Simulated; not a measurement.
## 3-layer graphene (AB) in a perpendicular field

Aim: how the 3-layer graphene (AB) screens a field along its normal, and what the field does to its bands. A positive field points along +c.

Program: an electronic-structure code. Level of theory: plane-wave DFT, r2SCAN-D4, built-in PAW (set soft_1); PAW set soft_1, in the first sound run; inputs show where later runs differ. Results are calculated unless marked as measured.

### Step 1. Starting point

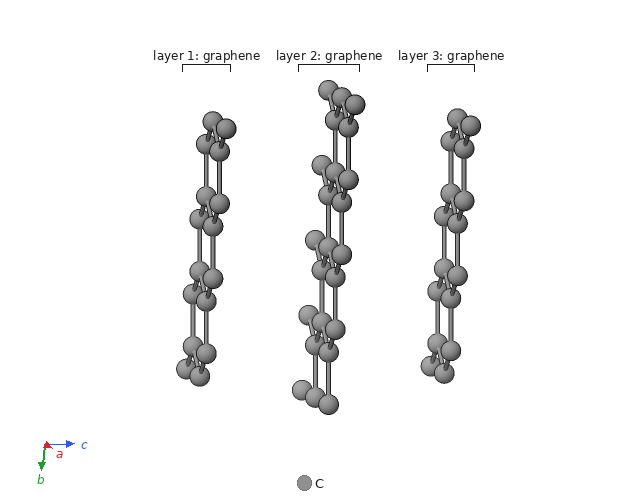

Start, viewed from the side, with the c axis across the page; carbon grey. 2×4×1 cells are drawn. Bonds to atoms that aren't drawn are left out. Some periodic images of atoms are drawn too.

The cell holds 6 atoms: 6 C. Its edges and angles: a = 2.467 Å, b = 2.467 Å, c = 44.400 Å, α = 90.0°, β = 90.0°, γ = 120.0°. Regions: layer 1: graphene, 2 atoms (2 C); layer 2: graphene, 2 atoms (2 C); layer 3: graphene, 2 atoms (2 C). Vacuum lies along c.

### Step 2. Relaxing the slab

The starting cell is a guess, so the in-plane lattice and the atoms are relaxed first, with the slab cut off from its images along the normal.

Input file input.yaml:

```yaml
crystal:
  lattice:
    - [2.467, 0.0, 0.0]
    - [-1.2335, 2.1364846711, 0.0]
    - [0.0, 0.0, 44.4000000018]
  atoms:
    - { symbol: C, position: [0.6666666667, 0.3333333333, 0.4245495495] }
    - { symbol: C, position: [0.3333333333, 0.6666666667, 0.4245495495] }
    - { symbol: C, position: [0.0, 0.0, 0.5] }
    - { symbol: C, position: [0.6666666667, 0.3333333333, 0.5] }
    - { symbol: C, position: [0.6666666667, 0.3333333333, 0.5754504505] }
    - { symbol: C, position: [0.3333333333, 0.6666666667, 0.5754504505] }
  periodic: [true, true, false]
kpoints:
  mp_grid: { grid: [18, 18, 1] }
hamiltonian:
  xc: r2scan
  dispersion: d4
  pseudopotentials: { kind: paw, paw: { folder: soft_1 } }
scf:
  occupations: { method: fermi_dirac, width: 0.05 }
  convergence: { dr2_threshold: 1.0e-09 }
relax:
  f_tol: 0.004
  max_steps: 90
  cell: {}
output:
  write_potential: true
  write_density: true
  volumetric_format: npy
```

Launch:

```console
> dft run input.yaml --threads 4 --pin off --max-ram 6144MiB --backend cpu --events-out ev --progress --plain --runs-dir out
```

Numbers of over 12 decimals in the logs are rounded to 6 here.

Log:

```text
Warning: relax.cell: scf.convergence.dr2_threshold = 1e-9 eV is looser than the 2.15138584985e-10 eV advised for a relaxation that steers and ends on the stress (1e-10 eV for each atom of the cell: 6, times the square of relax.cell.stress_2d_tol = 0.05 N/m over 16.7 Å (the atoms' height at the walk's start and 5 Å past either face), 2.994e-2 GPa, over a crystal's default 0.05). What an SCF threshold leaves in a stress goes as its square root, and in the free energy as the threshold itself, and one threshold admits the most on a small cell: [figures from the program's tests cut] Set scf.convergence.dr2_threshold to 2.15138584985e-10 eV or tighter. [rest of the remark cut]
Engine: dft, x86_64-unknown-linux-gnu
Pseudopotentials: kind: paw
Pseudopotential: C, paw, valence charge 4, recommended cutoff 500 eV (meta_gga), soft_1/C.paw
Functional definition: r2SCAN
  parameter k0 = 0.174
  parameter k1 = 0.065
  parameter a1 = 4.9479
  exchange = r2scan_x(k0 = k0, k1 = k1, a1 = a1)
  correlation = r2scan_c
Crystal: 6 atoms, lattice volume = 234.019 Å³
Basis set: ecut = 500 eV, 6035 PW (Γ), exchange–correlation on 72×72×1296 points (64 copies of the dense FFT grid, shifted against one another)
Bands: 18, of which v1, the nominal top of the filled ones, is band 12 counted from 1 (11 counted from 0)
Symmetry: 12 space group operations
Space group: P-6m2 (ITA 187), of the structure as read, at distance tolerance 6.2e-5 Å
k-points: 37 of 324 (time reversal used)
Non-local potential: C, projectors of the file, l = 0: 2, l = 1: 2, l = 2: 1
PAW form: soft (Blöchl's): semilocal exchange-correlation on the pseudo side does not see the compensation charge
PAW frozen core: C, regenerated for the run's functional (the file was generated under x = pbe(κ = 0.804, μ = 0.219515), c = pbe(β = 0.066725))
PAW one-centre angular grid: C, 302 points (default); XC on 219 of its mesh's 2255 points in the sphere
Initial density: superposition of atomic densities (neutral atoms: chi_scale 0, normalization atom)
Initial wavefunctions: pseudopotential atomic-orbital guess
Functional: x = r2scan, c = r2scan; τ floored in thin density (d = 2e-4 eV/Å³)
SCF iter   1: F=—  HF=-1512.768130 eV  |F-HF|=—  |Δ(HF+E_count)|=         —  Δρ=5.85e-2  dr2=6.81e0  dr2_τ=1.69e0  ethr=3.10e-3  ⟨swp⟩=15.9  Hψ=7247  notcnv=0
preconditioner: auto → LDOS  [metal: Δε(μ)=0.048 eV  Ē_g=17.163 eV  σ=0.050 eV  W_gap=0.23  n_scr=26 (ndim 8)  ℏωp=11.9 eV  f_vac=0.750  D(μ)=0.23/eV (n_scr^D=6)  β→1.0]
SCF iter   2: F=—  HF=-1510.647278 eV  |F-HF|=—  |Δ(HF+E_count)|=    2.12e0  Δρ=1.73e-2  dr2=7.73e-1  dr2_τ=8.36e-2  ethr=3.10e-3  ⟨swp⟩=5.9  Hψ=2329  notcnv=0  defer=60
SCF iter   3: F=—  HF=-1510.323241 eV  |F-HF|=—  |Δ(HF+E_count)|=   3.24e-1  Δρ=2.56e-3  dr2=1.43e-2  dr2_τ=1.30e-3  ethr=3.10e-3  ⟨swp⟩=4.6  Hψ=1932  notcnv=0  defer=61
SCF iter   4: F=—  HF=-1510.322832 eV  |F-HF|=—  |Δ(HF+E_count)|=   4.09e-4  Δρ=2.02e-3  dr2=1.01e-2  dr2_τ=1.01e-3  ethr=5.95e-5  ⟨swp⟩=4.7  Hψ=1626  notcnv=0  defer=64
SCF iter   5: F=—  HF=-1510.320469 eV  |F-HF|=—  |Δ(HF+E_count)|=   2.36e-3  Δρ=7.77e-4  dr2=1.51e-3  dr2_τ=9.96e-6  ethr=4.21e-5  ⟨swp⟩=2.7  Hψ=1094  notcnv=0  defer=57
SCF iter   6: F=—  HF=-1510.320142 eV  |F-HF|=—  |Δ(HF+E_count)|=   3.27e-4  Δρ=1.50e-4  dr2=4.71e-5  dr2_τ=8.23e-7  ethr=6.29e-6  ⟨swp⟩=2.5  Hψ=1137  notcnv=0  defer=55
SCF iter   7: F=—  HF=-1510.320132 eV  |F-HF|=—  |Δ(HF+E_count)|=   1.04e-5  Δρ=3.13e-5  dr2=1.55e-6  dr2_τ=5.28e-8  ethr=1.96e-7  ⟨swp⟩=2.6  Hψ=1146  notcnv=0  defer=54
SCF iter   8: F=—  HF=-1510.320202 eV  |F-HF|=—  |Δ(HF+E_count)|=   7.06e-5  Δρ=9.68e-6  dr2=2.43e-7  dr2_τ=3.71e-8  ethr=6.48e-9  ⟨swp⟩=2.9  Hψ=1314  notcnv=0  defer=55
SCF iter   9: F=—  HF=-1510.320202 eV  |F-HF|=—  |Δ(HF+E_count)|=   3.86e-8  Δρ=1.33e-6  dr2=9.93e-9  dr2_τ=1.23e-9  ethr=1.01e-9  ⟨swp⟩=2.8  Hψ=1209  notcnv=0  defer=54
SCF iter  10: F=-1510.320202 eV  HF=-1510.320202 eV  |F-HF|=8.37e-11  |Δ(HF+E_count)|=   4.66e-9  Δρ=5.31e-7  dr2=5.08e-10  dr2_τ=5.73e-11  ethr=4.17e-12  ⟨swp⟩=11.2  Hψ=4675  notcnv=0
SCF 1 converged in 10 iterations: F = -1510.320202 eV  dr2 = 5.08e-10
  greatest PAW one-centre occupation: 0.683 electrons in one spin orbital (limit 2), on the C atom at site 3 (counted from 0), in its partial waves of l = 0
relax step   1: F+E_penalty+E_count = -1510.32020216 eV  Δ(F+E_penalty+E_count) = +0.000e0 eV  max|allowed force component| = 1.116e-2 eV/Å  Δτ_max = 0.0000 Å  P = -7.025 N/m  Ω = 234.019 Å³  fix = [c, alpha, beta]  reactions: c -0.000 N/m  (10 SCF iters, accepted)
Crystal: 6 atoms, lattice volume = 232.288 Å³
Basis set: ecut = 500 eV, 5999 PW (Γ), exchange–correlation on 72×72×1296 points (64 copies of the dense FFT grid, shifted against one another)
Initial density: handed on by an earlier stage of this run
Initial wavefunctions: those handed on with the density
iter 1 solved again at ethr=6.85e-4 eV; its pass at ethr=3.10e-3 eV (dr2=1.64e-1 eV) is discarded
SCF iter   1: F=—  HF=-1510.284043 eV  |F-HF|=—  |Δ(HF+E_count)|=         —  Δρ=8.82e-3  dr2=1.61e-1  dr2_τ=1.87e-1  ethr=6.85e-4  ⟨swp⟩=2.1  Hψ=5862  notcnv=0
preconditioner: auto → LDOS  [metal: Δε(μ)=0.044 eV  Ē_g=15.965 eV  σ=0.050 eV  W_gap=0.21  n_scr=26 (ndim 8)  ℏωp=11.9 eV  f_vac=0.756  D(μ)=0.24/eV (n_scr^D=6)  β→1.0]
SCF iter   2: F=—  HF=-1510.381291 eV  |F-HF|=—  |Δ(HF+E_count)|=   9.72e-2  Δρ=4.48e-3  dr2=1.76e-1  dr2_τ=2.23e-3  ethr=6.73e-4  ⟨swp⟩=4.7  Hψ=1878  notcnv=0  defer=8
SCF iter   3: F=—  HF=-1510.332981 eV  |F-HF|=—  |Δ(HF+E_count)|=   4.83e-2  Δρ=9.67e-4  dr2=6.93e-3  dr2_τ=8.32e-5  ethr=6.73e-4  ⟨swp⟩=4.5  Hψ=1810  notcnv=0  defer=50
SCF iter   4: F=—  HF=-1510.331566 eV  |F-HF|=—  |Δ(HF+E_count)|=   1.42e-3  Δρ=3.20e-4  dr2=1.13e-4  dr2_τ=1.66e-5  ethr=2.89e-5  ⟨swp⟩=3.4  Hψ=1374  notcnv=0  defer=50
SCF iter   5: F=—  HF=-1510.331620 eV  |F-HF|=—  |Δ(HF+E_count)|=   5.46e-5  Δρ=7.76e-5  dr2=6.04e-6  dr2_τ=6.92e-7  ethr=4.72e-7  ⟨swp⟩=3.3  Hψ=1337  notcnv=0  defer=51
SCF iter   6: F=—  HF=-1510.331629 eV  |F-HF|=—  |Δ(HF+E_count)|=   9.13e-6  Δρ=3.16e-5  dr2=1.89e-6  dr2_τ=3.21e-7  ethr=2.52e-8  ⟨swp⟩=2.9  Hψ=1266  notcnv=0  defer=51
SCF iter   7: F=—  HF=-1510.331700 eV  |F-HF|=—  |Δ(HF+E_count)|=   7.11e-5  Δρ=4.61e-6  dr2=5.29e-8  dr2_τ=7.93e-9  ethr=7.88e-9  ⟨swp⟩=2.1  Hψ=1113  notcnv=0  defer=51
SCF iter   8: F=—  HF=-1510.331700 eV  |F-HF|=—  |Δ(HF+E_count)|=   3.47e-8  Δρ=1.35e-6  dr2=2.27e-9  dr2_τ=2.02e-10  ethr=2.20e-10  ⟨swp⟩=3.3  Hψ=1250  notcnv=0  defer=51
[...]
SCF iter   6: F=—  HF=-1510.333371 eV  |F-HF|=—  |Δ(HF+E_count)|=   4.01e-6  Δρ=1.81e-5  dr2=3.53e-7  dr2_τ=8.43e-8  ethr=4.92e-8  ⟨swp⟩=2.3  Hψ=1074  notcnv=0  defer=55
SCF iter   7: F=—  HF=-1510.333447 eV  |F-HF|=—  |Δ(HF+E_count)|=   7.67e-5  Δρ=2.52e-6  dr2=8.05e-9  dr2_τ=9.57e-10  ethr=1.47e-9  ⟨swp⟩=2.8  Hψ=1294  notcnv=0  defer=55
SCF iter   8: F=-1510.333447 eV  HF=-1510.333447 eV  |F-HF|=1.19e-9  |Δ(HF+E_count)|=   1.97e-8  Δρ=7.09e-7  dr2=6.03e-10  dr2_τ=5.86e-11  ethr=4.17e-12  ⟨swp⟩=11.2  Hψ=4747  notcnv=0
SCF 3 converged in 8 iterations: F = -1510.333447 eV  dr2 = 6.03e-10
  greatest PAW one-centre occupation: 0.687 electrons in one spin orbital (limit 2), on the C atom at site 3 (counted from 0), in its partial waves of l = 0
relax step   3: F+E_penalty+E_count = -1510.33344736 eV  Δ(F+E_penalty+E_count) = -1.747e-3 eV  max|allowed force component| = 2.993e-3 eV/Å  Δτ_max = 0.0520 Å  P = +0.387 N/m  Ω = 231.316 Å³  energy of the carried Pulay correction = +1.397e-4 eV  fix = [c, alpha, beta]  reactions: c +0.000 N/m  (8 SCF iters, accepted)
[...]
relax step   4: F+E_penalty+E_count = -1510.33354288 eV  Δ(F+E_penalty+E_count) = -9.552e-5 eV  max|allowed force component| = 2.501e-4 eV/Å  Δτ_max = 0.0148 Å  P = +0.002 N/m  Ω = 231.459 Å³  energy of the carried Pulay correction = +1.323e-4 eV  fix = [c, alpha, beta]  reactions: c +0.000 N/m  (8 SCF iters, accepted)
Initial wavefunctions: pseudopotential atomic-orbital guess (no wavefunctions were taken with the density)
iter 1 solved again at ethr=3.91e-7 eV; its pass at ethr=3.10e-3 eV (dr2=9.38e-5 eV) is discarded
SCF iter   1: F=—  HF=-1510.333337 eV  |F-HF|=—  |Δ(HF+E_count)|=         —  Δρ=9.52e-6  dr2=1.86e-8  dr2_τ=7.27e-8  ethr=3.91e-7  ⟨swp⟩=5.5  Hψ=8983  notcnv=0
eigensolver tolerance schedule: the retry pair's looser diagonalisation over-reported the residual by 5047.26 of it (diagonalisation noise at 1.75 of the residual, at the tolerance the schedule requests for it); recorded, not acted on — ethr = c·dr2/N_el stays at c = 1.0e-1
preconditioner: auto → LDOS  [metal: Δε(μ)=0.012 eV  Ē_g=15.904 eV  σ=0.050 eV  W_gap=0.06  n_scr=26 (ndim 8)  ℏωp=12.0 eV  f_vac=0.758  D(μ)=0.24/eV (n_scr^D=6)  β→1.0]
SCF iter   2: F=—  HF=-1510.333411 eV  |F-HF|=—  |Δ(HF+E_count)|=   7.38e-5  Δρ=7.55e-7  dr2=9.48e-10  dr2_τ=2.24e-10  ethr=4.17e-12  ⟨swp⟩=17.5  Hψ=7397  notcnv=0
iter 3 met the thresholds in force, and the SCF goes on: an eigenvalue changes by 6.23 meV, over its tolerance of 1.18 meV (output.eigenvalues, Limitations)
SCF iter   3: F=-1510.333411 eV  HF=-1510.333411 eV  |F-HF|=3.22e-10  |Δ(HF+E_count)|=  8.37e-11  Δρ=2.98e-7  dr2=5.53e-10  dr2_τ=1.59e-11  ethr=3.95e-12  ⟨swp⟩=7.0  Hψ=4328  notcnv=0
iter 4 met the thresholds in force, and the SCF goes on: an eigenvalue changes by 5.64 meV, over its tolerance of 1.01 meV (output.eigenvalues, Limitations)
SCF iter   4: F=-1510.333411 eV  HF=-1510.333411 eV  |F-HF|=5.61e-10  |Δ(HF+E_count)|=  5.00e-11  Δρ=8.15e-8  dr2=1.30e-11  dr2_τ=1.49e-12  ethr=2.30e-12  ⟨swp⟩=7.9  Hψ=4258  notcnv=0
Mixer restart at iter 4: flushing history
SCF iter   5: F=-1510.333411 eV  HF=-1510.333411 eV  |F-HF|=7.50e-12  |Δ(HF+E_count)|=  1.33e-10  Δρ=5.19e-8  dr2=2.32e-11  dr2_τ=3.95e-13  ethr=1.00e-12  ⟨swp⟩=9.9  Hψ=4344  notcnv=0
SCF 5 converged in 5 iterations: F = -1510.333411 eV  dr2 = 2.32e-11
relax step   5: F+E_penalty+E_count = -1510.33341104 eV  Δ(F+E_penalty+E_count) = +1.318e-4 eV  max|allowed force component| = 2.517e-4 eV/Å  Δτ_max = 0.0000 Å  P = +0.005 N/m  Ω = 231.459 Å³  fix = [c, alpha, beta]  reactions: c +0.000 N/m  stress off target by 4.83e-3 N/m on what of the cell is left free  SCF on the basis re-selected at this cell (its energy is not comparable with the rows above)  (5 SCF iters)
basis re-selected at this cell: Δ(F+E_penalty+E_count) = +1.318e-4 eV, ΔP = +0.003 N/m vs the last step (what re-selecting the basis moved, of the pressure what is left beyond the Pulay correction that the steps carried, after the strain that the cell walked since its last selection, with what the two solves' SCF thresholds leave and, on support functions, any second-order correction that the steps lacked; it is no m [...]
WARN: The output density's exchange-correlation potential varies sharply where the density is thin. Do not read a vacuum level from v_tot or v_xc, or from such a field of the output density. On a cell that repeats whose density bears no net charge and no dipole along the vacuum's axis use v_es (v_loc + v_h of the components); under efield.dipole_correction with no amplitude use v_es + v_field, which holds any externa [...]
SCF converged after 5 iterations
an eigenvalue changed by more than its tolerance at an iteration that met the thresholds in force, so the SCF went on 2 times, its first undamped step at iteration 4: the last check found none over its tolerance
Free energy (F): -1510.333411 eV
Harris-Foulkes:  -1510.333411 eV  (|F-HF|=7.50e-12)
Internal energy: -1510.331709 eV  (E = F + TS)
E sigma→0 (E₀):  -1510.332560 eV
Entropy (-TS):   -0.001702 eV (-0.284 meV/atom)
Fermi energy:    -4.284205 eV
--- Per-component energies (eV) ---
  E_band       = -337.561262
  E_kinetic    = 532.328985
  E_local      = -79645.386713  (includes V_loc(G=0)·N_el)
  E_nonlocal   = 138.770013
  E_hartree    = 39522.394839
  E_xc         = -277.222301
  E_vxc        = -382.106787  (∫ρ·V_xc dr)
  E_paw        = -609.931010  (= ΣΔE_a)
  E_vpaw       = -47.359689  (= ΣTr[D̂ρ^β])
  E_aug_tail   = 0.000003  (compensation charges beyond the density's cutoff)
  E_vtau       = 21.403835  (kinetic-family band-sum trace: ∫τ·v_τ [+ j·A + Jᵃ·Aᵃ] dr)
  E_ewald      = 38829.235183
  E_disp       = -0.372065  (pairwise vdW)
  E_core_change = -0.148643  (= ΣΔE_core)
  E_smearing   = -0.001702  (= −TS)
  E_closure    = -0.000000  (closes the sum)
  Σ components = -1510.333411   (vs F -1510.333411, Δ=0.00e0)
--- Forces (eV/Å), atoms counted from 1 ---
  atom   1  C      0.00000000     0.00000000     0.00025168
  atom   2  C      0.00000000    -0.00000000     0.00021414
  atom   3  C      0.00000000     0.00000000    -0.00000000
  atom   4  C      0.00000000    -0.00000000     0.00000000
  atom   5  C      0.00000000     0.00000000    -0.00025168
  atom   6  C     -0.00000000    -0.00000000    -0.00021414
  max |Σ_I F_I| component: 1.48e-16 eV/Å
--- 2D stress c σ (N/m, compression-positive) ---
        0.004833      -0.000000       0.000000
        0.000000       0.004833       0.000000
        0.000000       0.000000       0.000000
  P = ½ c Tr σ = 0.0048 N/m
--- Band table (eV; the first three rows and the last of 37) ---
  k-point 0: bands = [... 8 lower, -7.5179, -7.5179, -7.5042, -7.5042, -0.4768, -0.2859, 0.2731, 0.3289, ... 2 higher]
  k-point 1: bands = [... 8 lower, -7.8243, -7.6900, -7.6859, -7.6708, -0.3769, -0.1848, 0.3752, 0.4313, ... 2 higher]
  k-point 2: bands = [... 8 lower, -8.7022, -8.1387, -8.1319, -8.1142, -0.0770, 0.1184, 0.6816, 0.7385, ... 2 higher]
  k-point 36: bands = [... 8 lower, -15.4729, -4.7379, -4.2970, -4.2893, -4.2771, -4.2734, -3.7817, 6.5299, ... 2 higher]
  the weakly bound empty levels are not read free of the cell's end (no_gap_told)
--- Relaxed structure (4 steps of the walk, 4 accepted, 1 SCFs on fresh bases) ---
  F+E_penalty+E_count = -1510.33341104 eV   max|allowed force component| = 2.517e-4 eV/Å   (the final SCF, on the basis selected at the relaxed cell)
  cell:  # Å, volume = 231.4587 Å³
    - [2.453466, 0, 0.0]
    - [-1.226733, 2.124764, 0.0]
    - [0.0, 0.0, 44.4000000018]
  atoms:
    - { symbol: C, position: [0.666667, 0.333333, 0.423803] }
    - { symbol: C, position: [0.333333, 0.666667, 0.423799] }
    - { symbol: C, position: [-2.4671622769088907e-17, -1.8503717076816672e-17, 0.500000] }
    - { symbol: C, position: [0.666667, 0.333333, 0.500000] }
    - { symbol: C, position: [0.666667, 0.333333, 0.576197] }
    - { symbol: C, position: [0.333333, 0.666667, 0.576201] }
```

Wall time 38 s (4 threads of Intel Xeon Platinum 8375C at 2.90GHz (Ice Lake), shared host); peak memory 0.91 GiB; 2.5 min of CPU time.

The steps of the relaxation:

```
step  energy less that of the first step (eV)  largest force component (eV/Å)  volume (Å³)
   1                                   0.0000                          0.0112       234.02
   2                                  -0.0115                          0.0087       232.29
   3                                  -0.0132                          0.0030       231.32
   4                                  -0.0133                          0.0003       231.46
  5*                                  -0.0132                          0.0003       231.46
```

Relaxation steps marked * repeat the geometry before them on a plane-wave basis chosen anew for their cell, so energy and pressure can jump there.

The run keeps the 12 symmetry operations that it works with, so distortions that break them were not tested.

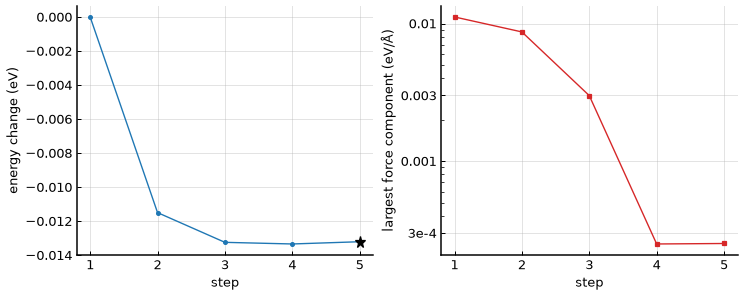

Energy and largest force along the relaxation. Stars mark steps on a basis chosen anew.

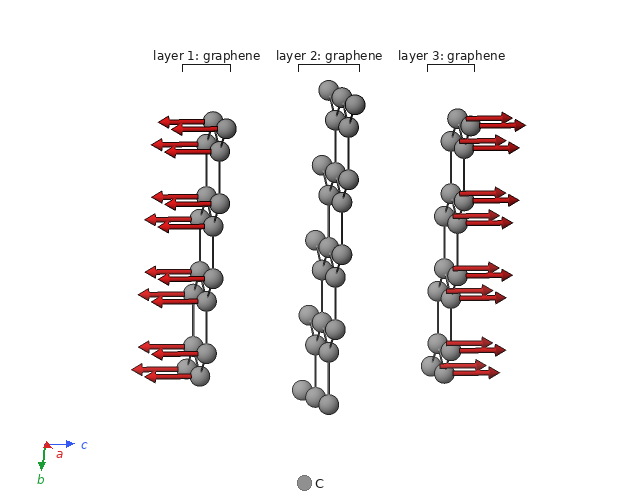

Displacements in the relaxation, exaggerated, measured against the changing cell; the longest in the cell stands for 0.03 Å. Bonds to atoms that aren't drawn are left out. 2×4×1 cells are drawn. Some periodic images of atoms are drawn too.

```
cell as run  before  after  change
      a (Å)   2.467  2.453  -0.5 %
      b (Å)   2.467  2.453  -0.5 %
```

The atoms that moved most (Å, along periodic axes as changes of fractional coordinates times the final cell, across vacuum about the mean position):

```csv
atom,dx,dy,dz,length
C6,0.000,0.000,0.033,0.033
C2,0.000,0.000,-0.033,0.033
C5,0.000,0.000,0.033,0.033
C1,0.000,0.000,-0.033,0.033
```

The relaxed structure:

```cif
data_structure
_symmetry_space_group_name_H-M 'P 1'
_symmetry_Int_Tables_number 1
_cell_length_a 2.4535
_cell_length_b 2.4535
_cell_length_c 44.4000
_cell_angle_alpha 90.000
_cell_angle_beta 90.000
_cell_angle_gamma 120.000
_cell_volume 231.46
loop_
_atom_site_label
_atom_site_type_symbol
_atom_site_fract_x
_atom_site_fract_y
_atom_site_fract_z
_atom_site_occupancy
C1 C 0.66667 0.33333 0.42380 1
C2 C 0.33333 0.66667 0.42380 1
C3 C 0.00000 0.00000 0.50000 1
C4 C 0.66667 0.33333 0.50000 1
C5 C 0.66667 0.33333 0.57620 1
C6 C 0.33333 0.66667 0.57620 1
```

This step gave:

* energy at zero smearing: -1510.3326 eV

The lattice constant a goes from 2.467 to 2.453 Å.

[end of part 1 of 4]

[Logs are printed without paths, hosts, clocks, repeated set-up lines and the standing remarks that a program may print on its own settings, such as how far it seeks lower states.]

[Hosts, paths, dates, database ids (printed as entryN), source tags and the programs' standing remarks are cut or masked in the printed files.]

[Maps of the electrostatic potential energy from the program leave out the sawtooth potential of an applied field or a dipole correction, so their vacuum need not be flat; planar profiles and work functions include it.]
